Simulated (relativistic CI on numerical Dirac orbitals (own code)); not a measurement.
```
atom Os  Z=76  charge=6  electrons=70
nucleus A=192  rms_radius_fm=5.4126
hamiltonian dirac-coulomb  breit=on  qed=on  c_scale=1
orbitals kli  potential=per-configuration
slater_scale 0.8
correlation none
mixing on
configurations
  [Xe] 4f14 5d2
  [He] 2s2 2p5 3s2 3p6 3d10 4s2 4p6 4d10 4f14 5s2 5p6 5d3
end
absorption L2,3 T=10 lorentz=5 gauss=1
crystal_field Td 10Dq=-14800
```

Multiplet model: relativistic Dirac–Coulomb–Breit theory, one configuration a step, Slater integrals scaled by 0.8, 10 K, Voigt broadening (Lorentzian 5 eV, Gaussian 1 eV full widths), computed with a radial Dirac CI code.

The L₂,₃ X-ray absorption spectrum that results, with the strongest transitions as sticks:

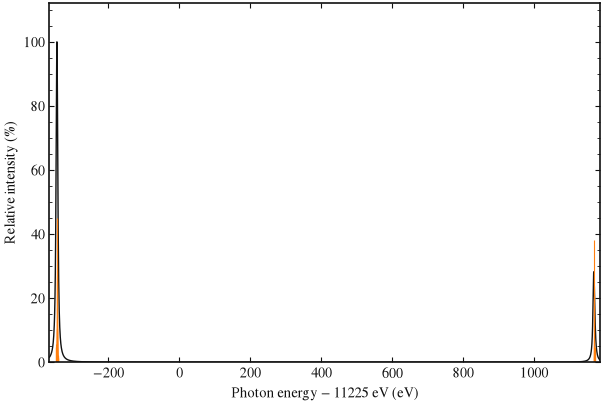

The main maxima lie at 10880.0 eV (100) and 12393.4 eV (28), heights in % of the largest; the centroid is at 11224.9 eV. The lower edge holds 0.77 of the intensity (branching ratio, edges parted at 11640 eV), and the core spin-orbit splitting of the orbitals is 1550 eV. The ground state has S = 0.98.

Caveat: free-ion energies, so absolute edge positions are off by a few eV from solids.
